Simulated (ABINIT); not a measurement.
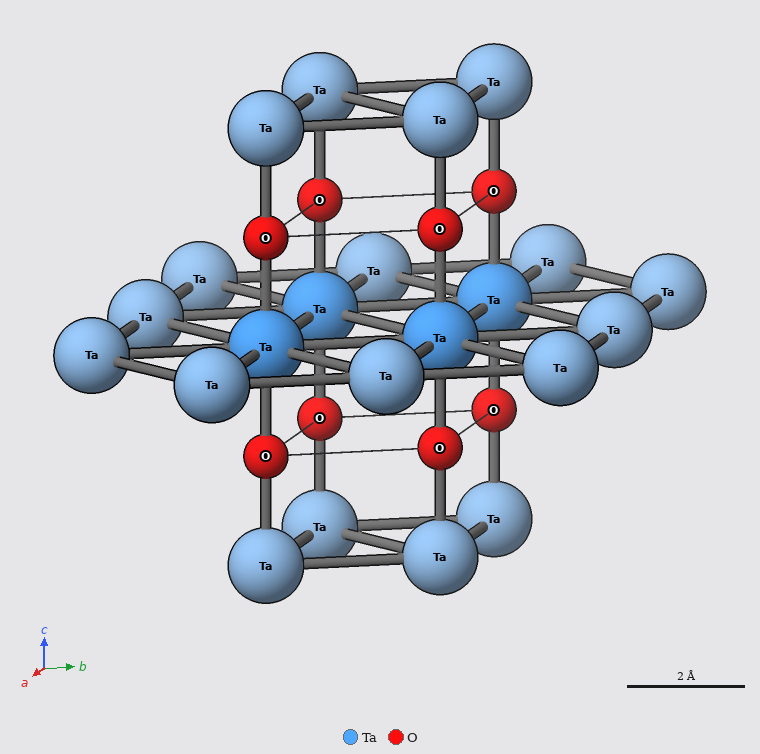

**Figure 1.** The structure (ball-and-stick view of the cell of the calculation, seen slightly off an axis; neighbours outside the cell are drawn fainter). An atom can appear more than once, as a periodic image.

## Positron calculation, with input and output: TaO (part 1 of 2)

The run: positron calculation of TaO (P6/mmm, 2 atoms in the cell). Method and program: Kohn-Sham DFT of a periodic cell, PBEsol, JTH PAW PBE v2.0, no spin polarisation (ABINIT 10.8.3).

The structure was built on a prototype by a generator; it need not be a known phase.

### Input
```
# Datasets
ndtset 2

# Pseudopotentials
pp_dirpath "./"
pseudos "Ta.GGA_PBE-JTH.xml, O.GGA_PBE-JTH.xml"

# Structure
acell 3*1.0 Angstrom
rprim
     3.0661100000     0.0000000000     0.0000000000
    -1.5330600000     2.6553300000     0.0000000000
     0.0000000000     0.0000000000     3.8550200000
ntypat 2
znucl 73 8
natom 2
typat 1 2
xred
            0.0            0.0            1/2
            0.0            0.0            0.0

# Plane-wave basis
ecut 517.016339 eV
pawecutdg 38.0
pawovlp 30

# Exchange and correlation
ixc -116133

# SCF cycle
nstep 80

# Output
iomode 3
prteig 0
prtebands 0
prtwf 0

# Dataset 1: electrons
kptopt1 1
ngkpt1 7 7 5
nshiftk1 1
shiftk1 0.0 0.0 0.0
nband1 14
occopt1 3
tsmear1 0.00183747
tolvrs1 1.0e-10
prtden1 1

# Dataset 2: positron in the electrons' density
positron2 1
ixcpositron2 31
getden2 1
kptopt2 0
nkpt2 1
kpt2 0.0 0.0 0.0
nband2 1
occopt2 2
occ2 1.0
posocc2 1.0
toldfe2 1.0e-7
nline2 10
nnsclo2 2
optforces2 0
optstress2 0
prtden2 0
```

Command:
```bash
abinit run.abi > log 2>&1
```

### What the program printed
```
.Version 10.8.3 of ABINIT
 DATASET    1 : space group P6/m m m (#191); Bravais hP (primitive hexag.)
================================================================================
 Values of the parameters that define the memory need for DATASET  1.
     intxc =       0    ionmov =       0      iscf =      17    lmnmax =      18
     lnmax =       6     mgfft =      30  mpssoang =       3    mqgrid =    3001
     natom =       2  nloc_mem =       2    nspden =       1   nspinor =       1
    nsppol =       1      nsym =      24    n1xccc =       1    ntypat =       2
    occopt =       3   xclevel =       2
       mpw =         850          nfft =       17280          nkpt =          24
 PAW method is used; the additional fine FFT grid is defined by:
   mgfftf=        45    nfftf =     58320
================================================================================
================================================================================

 DATASET    2 : space group P6/m m m (#191); Bravais hP (primitive hexag.)
================================================================================
 Values of the parameters that define the memory need for DATASET  2.
     intxc =       0    ionmov =       0      iscf =      17    lmnmax =      18
     lnmax =       6     mgfft =      30  mpssoang =       3    mqgrid =    3001
     natom =       2  nloc_mem =       2    nspden =       1   nspinor =       1
    nsppol =       1      nsym =      24    n1xccc =       1    ntypat =       2
    occopt =       2   xclevel =       2
       mpw =         422          nfft =       17280          nkpt =           1
 PAW method is used; the additional fine FFT grid is defined by:
   mgfftf=        45    nfftf =     58320
================================================================================
================================================================================

--------------------------------------------------------------------------------
------------- Echo of variables that govern the present computation ------------
--------------------------------------------------------------------------------
 -outvars: echo values of preprocessed input variables --------
            acell      5.7941112289E+00  5.7941112289E+00  7.2849320099E+00 Bohr
              amu      1.80947900E+02  1.59994000E+01
             ecut      1.90000000E+01 Hartree
           getden1          0
           getden2          1
              ixc     -116133
      ixcpositron1          1
      ixcpositron2         31
           jdtset        1    2
           kptopt1          1
           kptopt2          0
         kptrlatt        7    0    0      0    7    0      0    0    5
          kptrlen1     3.64246600E+01
          kptrlen2     3.00000000E+01
            natom           2
            nband1         14
            nband2          1
           ndtset           2
            ngfft          24      24      30
          ngfftdg          36      36      45
             nkpt1         24
             nkpt2          1
            nline1          4
            nline2         10
           nnsclo1          0
           nnsclo2          2
            nstep          80
             nsym          24
           ntypat           2
           occopt1          3
           occopt2          2
        optforces1          2
        optforces2          0
        optstress1          1
        optstress2          0
        pawecutdg      3.80000000E+01 Hartree
          pawovlp      3.0000000000E+01
         positron1          0
         positron2          1
           prtden1          1
           prtden2          0
        prtebands           0
           prteig           0
            prtwf           0
            rprim      1.0000000000E+00  0.0000000000E+00  0.0000000000E+00
                      -5.0000000000E-01  8.6602540378E-01  0.0000000000E+00
                       0.0000000000E+00  0.0000000000E+00  1.0000000000E+00
           shiftk1     0.00000000E+00  0.00000000E+00  0.00000000E+00
           shiftk2     5.00000000E-01  5.00000000E-01  5.00000000E-01
          spgroup         191
           toldfe1     0.00000000E+00 Hartree
           toldfe2     1.00000000E-07 Hartree
           tolvrs1     1.00000000E-10
           tolvrs2     0.00000000E+00
           tsmear1     1.83747000E-03 Hartree
           tsmear2     1.00000000E-02 Hartree
            typat      1  2
           useylm           1
           xangst      0.0000000000E+00  0.0000000000E+00  1.9275100000E+00
                       0.0000000000E+00  0.0000000000E+00  0.0000000000E+00
            xcart      0.0000000000E+00  0.0000000000E+00  3.6424660049E+00
                       0.0000000000E+00  0.0000000000E+00  0.0000000000E+00
             xred      0.0000000000E+00  0.0000000000E+00  5.0000000000E-01
                       0.0000000000E+00  0.0000000000E+00  0.0000000000E+00
            znucl       73.00000    8.00000

================================================================================

 chkinp: Checking input parameters for consistency, jdtset=   1.

 chkinp: Checking input parameters for consistency, jdtset=   2.

================================================================================
== DATASET  1 ==================================================================

--- !DatasetInfo
iteration_state: {dtset: 1, }
dimensions: {natom: 2, nkpt: 24, mband: 14, nsppol: 1, nspinor: 1, nspden: 1, mpw: 850, }
cutoff_energies: {ecut:  19.0, pawecutdg:  38.0, }
electrons: {nelect:   1.90000000E+01, charge:   0.00000000E+00, occopt:   3.00000000E+00, tsmear:   1.83747000E-03, }
meta: {optdriver: 0, ionmov: 0, optcell: 0, iscf: 17, paral_kgb: 0, }
...

 Real(R)+Recip(G) space primitive vectors, cartesian coordinates (Bohr,Bohr^-1):
 R(1)=  5.7941112  0.0000000  0.0000000  G(1)=  0.1725890  0.0996443  0.0000000
 R(2)= -2.8970556  5.0178475  0.0000000  G(2)=  0.0000000  0.1992886  0.0000000
 R(3)=  0.0000000  0.0000000  7.2849320  G(3)=  0.0000000  0.0000000  0.1372696
 Unit cell volume ucvol=  2.1180187E+02 bohr^3
 Angles (23,13,12)=  9.00000000E+01  9.00000000E+01  1.20000000E+02 degrees

 Coarse grid specifications (used for wave-functions):

 getcut: wavevector=  0.0000  0.0000  0.0000  ngfft=  24  24  30
         ecut(hartree)=     19.000   => boxcut(ratio)=   2.09872

 Fine grid specifications (used for densities):

 getcut: wavevector=  0.0000  0.0000  0.0000  ngfft=  36  36  45
         ecut(hartree)=     38.000   => boxcut(ratio)=   2.17656

--- Pseudopotential description ------------------------------------------------
- pspini: atom type   1  psp file is ./Ta.GGA_PBE-JTH.xml
 Pseudopotential format is: paw10
 basis_size (lnmax)=  6 (lmn_size= 18), orbitals=   0   0   1   1   2   2
 Spheres core radius: rc_sph= 2.41973345
 Shapefunction is SIN type: shapef(r)=[sin(pi*r/rshp)/(pi*r/rshp)]**2
 Radius for shape functions =  2.11065461
 Compensation charge density is not taken into account in XC energy/potential

- pspini: atom type   2  psp file is ./O.GGA_PBE-JTH.xml
 Pseudopotential format is: paw10
 basis_size (lnmax)=  4 (lmn_size=  8), orbitals=   0   0   1   1
 Spheres core radius: rc_sph= 1.41465230
 Shapefunction is SIN type: shapef(r)=[sin(pi*r/rshp)/(pi*r/rshp)]**2
 Radius for shape functions =  1.20231231
 Compensation charge density is not taken into account in XC energy/potential

   1.54851966E+03                                ecore*ucvol(ha*bohr**3)
--------------------------------------------------------------------------------

================================================================================

--- !BeginCycle
iteration_state: {dtset: 1, }
solver: {iscf: 17, nstep: 80, nline: 4, wfoptalg: 10, }
tolerances: {tolvrs: 1.00E-10, }
...

     iter   Etot(hartree)      deltaE(h)  residm     nres2
 ETOT  1  -73.922531749446    -7.392E+01 4.832E+00 2.331E+00
 ETOT  2  -75.181080767658    -1.259E+00 4.864E-02 1.352E+01
 ETOT  3  -75.175078337439     6.002E-03 7.601E-03 1.114E+01
 ETOT  4  -75.141820493555     3.326E-02 1.165E-02 2.393E-01
 ETOT  5  -75.144657913119    -2.837E-03 1.327E-03 4.071E-02
 ETOT  6  -75.144579680914     7.823E-05 3.876E-04 1.405E-02
 ETOT  7  -75.144546895629     3.279E-05 2.847E-04 7.580E-03
 ETOT  8  -75.144538534491     8.361E-06 2.097E-04 1.638E-04
 ETOT  9  -75.144539144596    -6.101E-07 1.204E-04 3.583E-05
 ETOT 10  -75.144539112445     3.215E-08 1.038E-04 1.806E-05
 ETOT 11  -75.144539097911     1.453E-08 9.308E-05 1.559E-06
 ETOT 12  -75.144539095251     2.660E-09 1.002E-04 1.948E-07
 ETOT 13  -75.144539095262    -1.086E-11 6.758E-05 1.784E-08
 ETOT 14  -75.144539095264    -1.791E-12 7.463E-05 7.109E-11

 At SCF step   14       nres2   =  7.11E-11 < tolvrs=  1.00E-10 =>converged.

 Cartesian components of stress tensor (hartree/bohr^3)
  sigma(1 1)=  1.25198870E-04  sigma(3 2)=  0.00000000E+00
  sigma(2 2)=  1.25198870E-04  sigma(3 1)=  0.00000000E+00
  sigma(3 3)=  2.21214337E-04  sigma(2 1)=  0.00000000E+00

--- !ResultsGS
iteration_state: {dtset: 1, }
comment   : Summary of ground state results
lattice_vectors:
- [  5.7941112,   0.0000000,   0.0000000, ]
- [ -2.8970556,   5.0178475,   0.0000000, ]
- [  0.0000000,   0.0000000,   7.2849320, ]
lattice_lengths: [   5.79411,    5.79411,    7.28493, ]
lattice_angles: [ 90.000,  90.000, 120.000, ] # degrees, (23, 13, 12)
lattice_volume:   2.1180187E+02
convergence: {deltae: -1.791E-12, res2:  7.109E-11, residm:  7.463E-05, diffor: null, }
etotal    :  -7.51445391E+01
entropy   :   0.00000000E+00
fermie    :   3.77444575E-02
cartesian_stress_tensor: # hartree/bohr^3
- [  1.25198870E-04,   0.00000000E+00,   0.00000000E+00, ]
- [  0.00000000E+00,   1.25198870E-04,   0.00000000E+00, ]
- [  0.00000000E+00,   0.00000000E+00,   2.21214337E-04, ]
pressure_GPa:  -4.6251E+00
xred      :
- [  0.0000E+00,   0.0000E+00,   5.0000E-01, Ta]
- [  0.0000E+00,   0.0000E+00,   0.0000E+00,  O]
cartesian_forces: # hartree/bohr
- [ -0.00000000E+00,  -0.00000000E+00,  -0.00000000E+00, ]
- [ -0.00000000E+00,  -0.00000000E+00,  -0.00000000E+00, ]
force_length_stats: {min:   0.00000000E+00, max:   0.00000000E+00, mean:   0.00000000E+00, }
...

 Integrated electronic density in atomic spheres:
 ------------------------------------------------
 Atom  Sphere_radius  Integrated_density
    1        2.41973         10.64205309
    2        1.41465          4.57182840

================================================================================

 ----iterations are completed or convergence reached----
```

Cost: the ABINIT run behind this (2 atoms in its input) took 7.5 s on one thread of Intel Xeon 6975P-C (Granite Rapids). The host was shared, so the time is rough.
